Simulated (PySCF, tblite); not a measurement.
**C2H6NO+, a complex of two parts as drawn: NMR shifts, interaction energy, spin-spin couplings and electronic excitations**

Wanted: the NMR shifts, interaction energy, spin-spin couplings and electronic excitations for `[OH3+]` with `CC#N`.

Computed with tblite 0.8.0 and PySCF 2.14.0; each step states its level. No surroundings beyond the atoms listed, unless a continuum is named. Atoms count from 0, parts from 1.

## Step 1: The system as given

10 atoms, charge 1, multiplicity 1; geometry: rigid parts in contact. Parts: 1 = atoms 0–3, `[OH3+]`, charge 1; 2 = atoms 4–9, `CC#N`, charge 0.

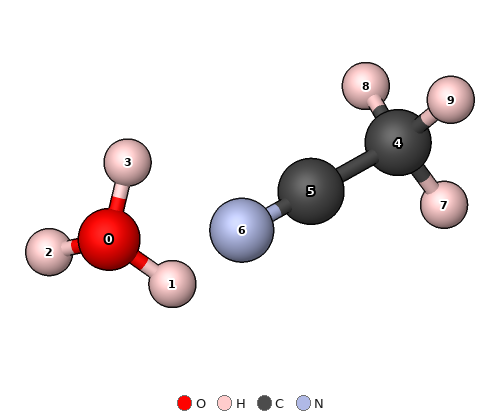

The starting geometry (oxygen red, hydrogen pink, carbon dark grey, nitrogen light blue), atoms numbered.

## Step 2: Search for minima with GFN2-xTB

The job: settings as JSON, then the geometry in Å.

```
{"job": {"kind": "dock", "xc": "GFN2-xTB", "basis": "xTB"}, "charge": 1, "multiplicity": 1, "parts": [{"atoms": "0-3", "charge": 1, "multiplicity": 1}, {"atoms": "4-9", "charge": 0, "multiplicity": 1}]}
O      0.005611     0.000386     0.212870
H     -0.484519    -0.808542    -0.057228
H     -0.460693     0.822326    -0.060193
H      0.939601    -0.014170    -0.095448
C      0.375202    -2.258989    -4.221102
C     -0.053233    -1.569066    -3.035966
N     -0.393891    -1.020416    -2.093380
H     -0.454091    -2.838652    -4.624748
H      0.706387    -1.534904    -4.964494
H      1.198876    -2.928131    -3.975269
```

Level: GFN2-xTB search for minima from random contacts, gas phase.

On the command line:

```bash
$ OMP_NUM_THREADS=1 python cluster_run.py task.json out
```

The driver reads the jobs from task.json and runs them one after another.

What it wrote:

```text
step      E/eV     max force
  0    -375.95453    1.320
  1    -375.94706    3.087
  2    -375.99309    0.653
  3    -376.01137    0.617
  4    -376.04197    0.857
  5    -376.05854    0.610
  6    -376.08430    0.561
  7    -376.12704    1.336
  8    -376.18939    2.586
  9    -376.25794    3.564
 10    -376.37228    2.152
 11    -376.47126    1.467
 12    -376.55341    1.924
 13    -376.64788    1.676
 14    -376.68668    1.033
 15    -376.69615    2.828
 16    -376.74792    0.855
 17    -376.76549    0.411
 18    -376.79469    0.677
 19    -376.81291    0.730
 20    -376.82323    0.358
 21    -376.82970    0.249
 22    -376.83880    0.435
 23    -376.84610    0.499
 24    -376.85065    0.338
 25    -376.85357    0.160
 26    -376.85655    0.414
 27    -376.86012    0.539
 28    -376.86370    0.404
 29    -376.86625    0.167
 30    -376.86866    0.230
 31    -376.87147    0.455
 32    -376.87404    0.517
 33    -376.87635    0.469
 34    -376.87862    0.193
 35    -376.88152    0.234
 36    -376.88419    0.402
 37    -376.88875    0.422
 38    -376.89174    0.436
 39    -376.89445    0.332
 40    -376.89841    0.181
 41    -376.90216    0.336
 42    -376.90613    0.468
 43    -376.91114    0.452
 44    -376.91489    0.195
 45    -376.91707    0.118
 46    -376.91859    0.206
 47    -376.91954    0.108
 48    -376.92034    0.132
 49    -376.92109    0.059
 50    -376.92143    0.054
 51    -376.92173    0.081
 52    -376.92215    0.112
 53    -376.92253    0.086
 54    -376.92277    0.034
 55    -376.92289    0.028
 56    -376.92294    0.029
 57    -376.92299    0.024
 58    -376.92302    0.015

distinct minima (kcal/mol above the one taken): 0.00
binding energy -47.046 kcal/mol
```

Step by step:

```tsv
step	energy from step 0 (eV)	largest force (eV/Å)
0	0.0000	1.3198
2	-0.0386	0.6529
4	-0.0874	0.8568
6	-0.1298	0.5613
8	-0.2349	2.5863
10	-0.4178	2.1523
12	-0.5989	1.9233
14	-0.7322	1.0325
16	-0.7934	0.8553
18	-0.8402	0.6768
20	-0.8687	0.3574
22	-0.8843	0.4353
24	-0.8961	0.3377
26	-0.9020	0.4138
28	-0.9092	0.4041
30	-0.9141	0.2296
32	-0.9195	0.5176
34	-0.9241	0.1932
36	-0.9297	0.4021
38	-0.9372	0.4360
40	-0.9439	0.1814
42	-0.9516	0.4688
44	-0.9604	0.1952
46	-0.9641	0.2063
48	-0.9658	0.1321
50	-0.9669	0.0544
52	-0.9676	0.1117
54	-0.9682	0.0339
56	-0.9684	0.0290
58	-0.9685	0.0150
```

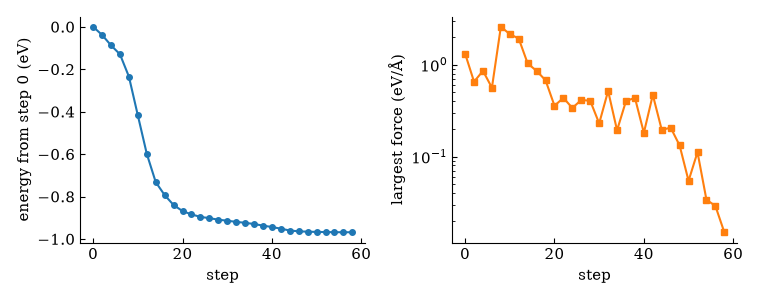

Energy and largest force along the relaxation.

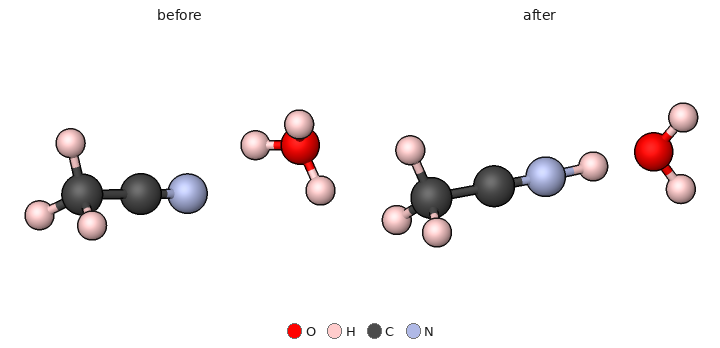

The geometry before (left) and after (right).

Close pairs (by a distance rule), those that changed most:

```tsv
bond	before (Å)	after (Å)	change (Å)
H1–N6	2.049	1.091	-0.958
O0–H1	0.984	1.424	+0.440
C4–C5	1.437	1.399	-0.038
O0–H3	0.984	0.963	-0.021
O0–H2	0.984	0.963	-0.021
C5–N6	1.143	1.147	+0.005
C4–H9	1.089	1.093	+0.003
C4–H7	1.089	1.093	+0.003
```

Bonds of the start that broke: O0–H1.

Bonds that formed: H1–N6.

Contacts between the parts in the structure taken on (a selection, picked against the atoms' radii; other short pairs can be missing):

```tsv
atoms	distance (Å)	kind (by distance and angle)	angle (°)
H1···N6	1.09	bonding distance	–
```

## Step 3: Relaxing the molecule at PBE0-D3(BJ)/def2-SVPD

The job: settings as JSON, then the geometry in Å.

```
{"job": {"xc": "PBE0", "basis": "def2-SVPD", "d3": "d3bj", "grid": 2, "kind": "geom", "shake": 0.01}, "charge": 1, "multiplicity": 1, "parts": [{"atoms": "0-3", "charge": 1, "multiplicity": 1}, {"atoms": "4-9", "charge": 0, "multiplicity": 1}]}
O     -0.097540     0.003088     0.207788
H      0.022982    -0.574015    -1.082448
H     -0.728821     0.782083     0.280178
H      0.710560     0.202858     0.714640
C      0.276621    -2.339586    -4.259940
C      0.186544    -1.634098    -3.040787
N      0.131239    -1.066865    -2.047301
H     -0.659965    -2.811843    -4.472814
H      0.523551    -1.638644    -5.041698
H      1.055631    -3.098719    -4.171102
```

What it wrote:

```text
step   0  E = -209.14861738  max force = 0.027616
step   1  E = -209.15238603  max force = 0.013737
step   2  E = -209.15238024  max force = 0.008781
step   3  E = -209.15272443  max force = 0.003132
step   4  E = -209.15275198  max force = 0.002211
step   5  E = -209.15277237  max force = 0.003575
step   6  E = -209.15280541  max force = 0.001048
step   7  E = -209.15282376  max force = 0.000989
step   8  E = -209.15286038  max force = 0.001092
step   9  E = -209.15289016  max force = 0.001069
step  10  E = -209.15291202  max force = 0.000886
step  11  E = -209.15292213  max force = 0.000413
optimisation converged
```

It took 53 s on 1 thread of Arm Neoverse V2, shared host; peak memory 0.56 GiB.

Relaxation path:

```tsv
step	energy from step 0 (eV)	largest force component (eV/Å)
0	0.0000	1.4201
1	-0.1026	0.7064
2	-0.1024	0.4515
3	-0.1118	0.1611
4	-0.1125	0.1137
5	-0.1131	0.1838
6	-0.1140	0.0539
7	-0.1145	0.0509
8	-0.1155	0.0562
9	-0.1163	0.0550
10	-0.1169	0.0456
11	-0.1171	0.0212
```

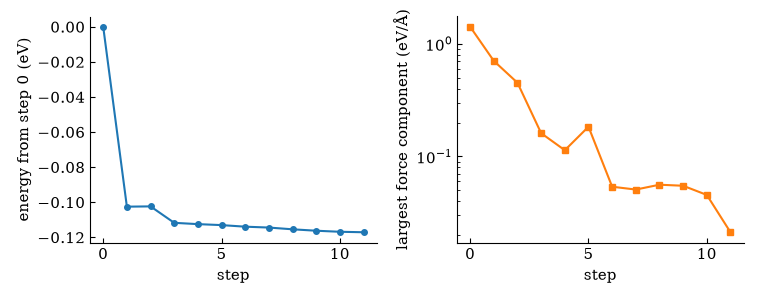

Energy and force, step by step.

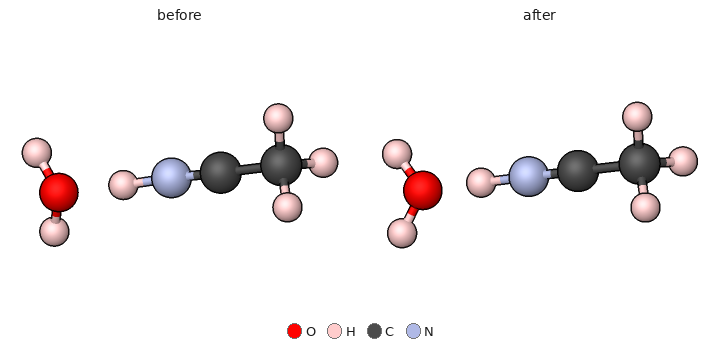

Before and after, at one scale.

Distances of close pairs at the start and the end, largest changes first:

```tsv
bond	before (Å)	after (Å)	change (Å)
O0–H2	1.005	0.964	-0.042
H1–N6	1.089	1.122	+0.034
C4–H7	1.070	1.100	+0.030
C4–C5	1.411	1.437	+0.025
C4–H8	1.079	1.100	+0.022
O0–H3	0.975	0.964	-0.011
C4–H9	1.091	1.100	+0.009
C5–N6	1.145	1.147	+0.001
```

The end geometry stands in the next job.

```tsv
at the end point	value
rotational constants (GHz, main isotopes)	112.0, 2.082, 2.071
```

Contacts at the end point (a selection, picked against the atoms' radii; other short pairs can be missing):

```tsv
atoms	distance (Å)	kind (by distance and angle)	angle (°)
H1···N6	1.12	bonding distance	–
```

Against the parts relaxed at this level the binding energy is -51.88 kcal/mol, without counterpoise. A hydrogen has moved between the parts, so this holds the energy of that transfer.

## Step 4: Shielding tensors: PBE0/pcSseg-2

The job: settings as JSON, then the geometry in Å.

```
{"job": {"kind": "nmr", "xc": "PBE0", "basis": "pcSseg-2"}, "charge": 1, "multiplicity": 1, "parts": [{"atoms": "0-3", "charge": 1, "multiplicity": 1}, {"atoms": "4-9", "charge": 0, "multiplicity": 1}]}
O     -0.023635     0.172604     0.097818
H      0.067269    -0.533417    -1.077497
H     -0.833848     0.548020     0.460047
H      0.717320     0.393075     0.673246
C      0.281383    -2.397451    -4.273108
C      0.198839    -1.679747    -3.031203
N      0.137175    -1.108651    -2.038761
H     -0.686892    -2.875920    -4.482677
H      0.529722    -1.695483    -5.083066
H      1.064455    -3.166511    -4.196927
```

With the program's defaults for keys left out, this is: GIAO PBE0/pcSseg-2 NMR shielding, non-relativistic, gas phase.

What it wrote:

```text
coarse grid: 8040 points
cycle   1  E = -209.3170497120  dE =  5.915e-01  |g| = 5.916e-01  |ddm| = 1.993e+00
cycle   2  E = -209.2482398607  dE =  6.881e-02  |g| = 8.454e-01  |ddm| = 5.509e-01
cycle   3  E = -209.3725469900  dE = -1.243e-01  |g| = 1.460e-01  |ddm| = 3.950e-01
cycle   4  E = -209.3760971814  dE = -3.550e-03  |g| = 7.312e-02  |ddm| = 8.883e-02
cycle   5  E = -209.3771347095  dE = -1.038e-03  |g| = 7.088e-03  |ddm| = 3.065e-02
cycle   6  E = -209.3771440047  dE = -9.295e-06  |g| = 2.630e-03  |ddm| = 5.829e-03
final grid: 76848 points
cycle   7  E = -209.3758242558  dE = -7.785e-05  |g| = 3.374e-03  |ddm| = 2.937e-02
cycle   8  E = -209.3758239869  dE =  2.688e-07  |g| = 3.534e-03  |ddm| = 4.712e-03
cycle   9  E = -209.3758265561  dE = -2.569e-06  |g| = 1.439e-03  |ddm| = 2.602e-03
cycle  10  E = -209.3758269662  dE = -4.101e-07  |g| = 3.044e-04  |ddm| = 7.198e-04
cycle  11  E = -209.3758269829  dE = -1.668e-08  |g| = 1.093e-04  |ddm| = 1.643e-04
cycle  12  E = -209.3758269849  dE = -1.956e-09  |g| = 1.727e-05  |ddm| = 4.743e-05
cycle  13  E = -209.3758269849  dE = -4.729e-11  |g| = 2.645e-06  |ddm| = 6.814e-06
converged SCF energy = -209.3758269849

GIAO shielding tensors (ppm)
atom      isotropic    diamagn.    paramagn.     s11        s22        s33       span
  0 O      298.123     388.622     -90.499    265.879    301.098    327.391     61.512
  1 H       14.406      17.760      -3.354     -0.933     -0.429     44.579     45.512
  2 H       27.650      29.456      -1.806     20.138     21.811     41.001     20.863
  3 H       27.645      29.481      -1.837     20.132     21.790     41.012     20.880
  4 C      185.258     241.426     -56.168    175.345    175.452    204.978     29.633
  5 C       64.911     268.890    -203.979    -46.997    -44.925    286.655    333.652
  6 N       72.901     341.496    -268.595    -49.870    -49.550    318.121    367.991
  7 H       28.458      24.806       3.651     23.719     25.936     35.719     12.000
  8 H       28.452      24.638       3.815     23.703     25.950     35.704     12.001
  9 H       28.451      24.841       3.610     23.706     25.936     35.712     12.006

== part 1 alone, relaxed ==
coarse grid: 2952 points
cycle   1  E = -76.6452781414  dE =  3.647e-01  |g| = 3.393e-01  |ddm| = 1.062e+00
cycle   2  E = -76.6472022955  dE = -1.924e-03  |g| = 3.288e-01  |ddm| = 2.385e-01
cycle   3  E = -76.6637695479  dE = -1.657e-02  |g| = 5.466e-02  |ddm| = 1.256e-01
cycle   4  E = -76.6642401439  dE = -4.706e-04  |g| = 5.255e-03  |ddm| = 1.795e-02
cycle   5  E = -76.6642435031  dE = -3.359e-06  |g| = 2.518e-04  |ddm| = 2.256e-03
final grid: 27328 points
cycle   6  E = -76.6578722841  dE = -3.956e-05  |g| = 1.267e-03  |ddm| = 9.668e-03
cycle   7  E = -76.6578723749  dE = -9.085e-08  |g| = 7.837e-04  |ddm| = 7.373e-04
cycle   8  E = -76.6578724458  dE = -7.085e-08  |g| = 3.699e-04  |ddm| = 3.330e-04
cycle   9  E = -76.6578724670  dE = -2.127e-08  |g| = 3.261e-05  |ddm| = 1.198e-04
cycle  10  E = -76.6578724672  dE = -1.600e-10  |g| = 2.305e-06  |ddm| = 2.043e-05
converged SCF energy = -76.6578724672

GIAO shielding tensors (ppm)
atom      isotropic    diamagn.    paramagn.     s11        s22        s33       span
  0 O      304.786     381.118     -76.332    272.630    320.862    320.866     48.236
  1 H       23.873      24.692      -0.819     16.596     17.172     37.850     21.254
  2 H       23.873      24.692      -0.819     16.596     17.172     37.850     21.254
  3 H       23.873      24.692      -0.819     16.596     17.172     37.850     21.254

== part 2 alone, relaxed ==
coarse grid: 5096 points
cycle   1  E = -132.5955361044  dE =  2.182e-01  |g| = 4.107e-01  |ddm| = 1.630e+00
cycle   2  E = -132.4547834067  dE =  1.408e-01  |g| = 9.025e-01  |ddm| = 8.786e-01
cycle   3  E = -132.6365081625  dE = -1.817e-01  |g| = 7.900e-02  |ddm| = 5.970e-01
cycle   4  E = -132.6379100162  dE = -1.402e-03  |g| = 2.575e-02  |ddm| = 7.030e-02
cycle   5  E = -132.6380650585  dE = -1.550e-04  |g| = 3.464e-03  |ddm| = 1.597e-02
cycle   6  E = -132.6380676236  dE = -2.565e-06  |g| = 1.106e-03  |ddm| = 3.383e-03
final grid: 49528 points
cycle   7  E = -132.6412920335  dE = -3.707e-05  |g| = 4.639e-03  |ddm| = 2.443e-02
cycle   8  E = -132.6412920631  dE = -2.963e-08  |g| = 4.666e-03  |ddm| = 5.846e-03
cycle   9  E = -132.6412971665  dE = -5.103e-06  |g| = 7.714e-04  |ddm| = 2.710e-03
cycle  10  E = -132.6412972751  dE = -1.086e-07  |g| = 3.180e-04  |ddm| = 5.814e-04
cycle  11  E = -132.6412972951  dE = -2.006e-08  |g| = 6.526e-05  |ddm| = 1.760e-04
cycle  12  E = -132.6412972962  dE = -1.034e-09  |g| = 6.016e-06  |ddm| = 5.572e-05
cycle  13  E = -132.6412972962  dE = -6.537e-12  |g| = 6.023e-07  |ddm| = 3.914e-06
converged SCF energy = -132.6412972962

GIAO shielding tensors (ppm)
atom      isotropic    diamagn.    paramagn.     s11        s22        s33       span
  0 C      183.438     243.797     -60.358    176.135    176.135    198.045     21.910
  1 C       60.875     263.139    -202.264    -54.373    -54.372    291.371    345.743
  2 N      -38.160     333.463    -371.623   -212.313   -212.313    310.145    522.458
  3 H       29.526      28.671       0.856     25.077     27.526     35.976     10.898
  4 H       29.526      28.663       0.864     25.077     27.526     35.976     10.898
  5 H       29.526      28.662       0.864     25.077     27.526     35.976     10.898
```

It took 20 s on 1 thread of Arm Neoverse V2, shared host; peak memory 0.8 GiB.

No reference compound was run at this level, so shieldings alone are listed. Each atom is listed at this fixed geometry, with no averaging over motion; a spectrum would average atoms that exchange fast.

```tsv
atoms	σ (ppm)
C5	64.9
C4	185.3
H1	14.41
H3	27.64
H2	27.65
H9	28.45
H8	28.45
H7	28.46
O0	298.1
N6	72.9
```

The run also stored atomic charges by several schemes (e):

```tsv
atoms	Mulliken	IAO	Hirshfeld	ESP fit
O0	-0.40	-0.64	-0.17	-1.18
C4	-0.03	-0.48	-0.04	-0.61
C5	0.35	0.37	0.26	0.66
N6	-0.20	-0.16	-0.03	-0.63
```

ESP fit charges:

```tsv
atom	value (e)
O0	-1.18
H1	0.81
H2	0.58
H3	0.58
C4	-0.61
C5	0.66
N6	-0.63
H7	0.26
H8	0.26
H9	0.26
```

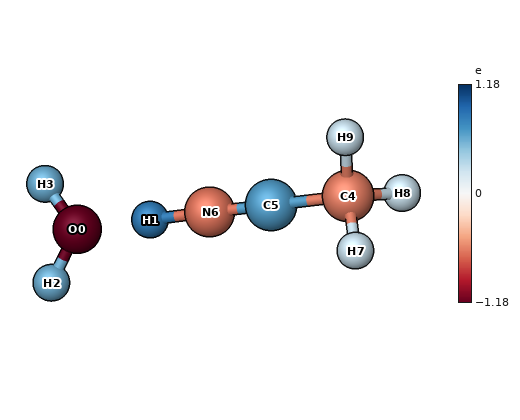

ESP fit charges, as colours on the atoms.

Mayer bond orders: C4–C5 1.02, C5–N6 2.89.

(Part 1 of 3 ends here.)
